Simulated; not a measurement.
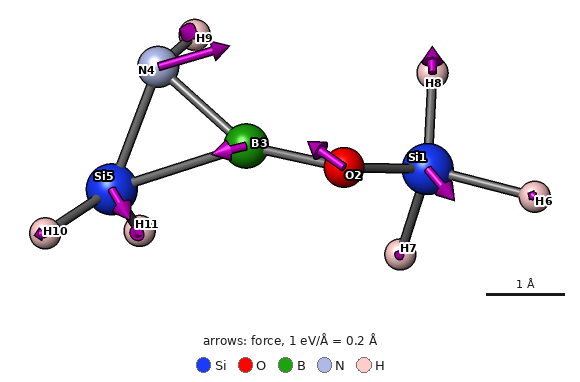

Starting geometry of BSi$_{2}$NH$_{6}$O (coarse preliminary run) with the computed forces as purple arrows. The picture is a ball-and-stick view, seen face on.

The start comes from a force field.

The calculation used an electronic-structure code, RKS PBE-D4/def2-SVP. (force threshold 0.03 eV/Å; at most 200 steps)

Is this structure relaxed? If not, where do the atoms go?

Answer. It isn't relaxed: the largest force vector, on N4, is 4.89 eV/Å. The final displacements have little in common with the starting forces (cosine between the two patterns 0.21). The energy falls by 2.742 eV in 16 accepted moves (17 points after the start). The largest force component goes from 4.1 to 0.012 eV/Å. The line search rejected the trial step at point 7 of the run, counted from 0. The atom that moves furthest after the best rigid fit is H9 (1.60 Å). By element the largest moves are H 1.60 Å, O 1.33 Å, B 0.62 Å, Si 0.38 Å, N 0.16 Å. Among the contacts that change: Si1–B3 2.453 → 2.774 Å, B3–N4 1.600 → 1.394 Å, Si1–H8 1.408 → 1.501 Å, O2–B3 1.443 → 1.358 Å. Bond angles that change, for instance: B3–N4–H9 100.1° → 139.8°, Si5–N4–H9 107.9° → 145.6°, Si1–O2–B3 102.6° → 130.4°. Among other motions, torsion angles change about O2–B3 by about 85°, Si1–O2 by about 55°.

Timing: the run behind this (11 atoms in its input) took 9 s of wall time on 4 threads of AMD EPYC 9R45. Command: `dft run in.yaml --threads 4 --pin off --events-out ev --progress --plain --max-ram 10444MiB`. The host was shared with other jobs. The program was a development build.
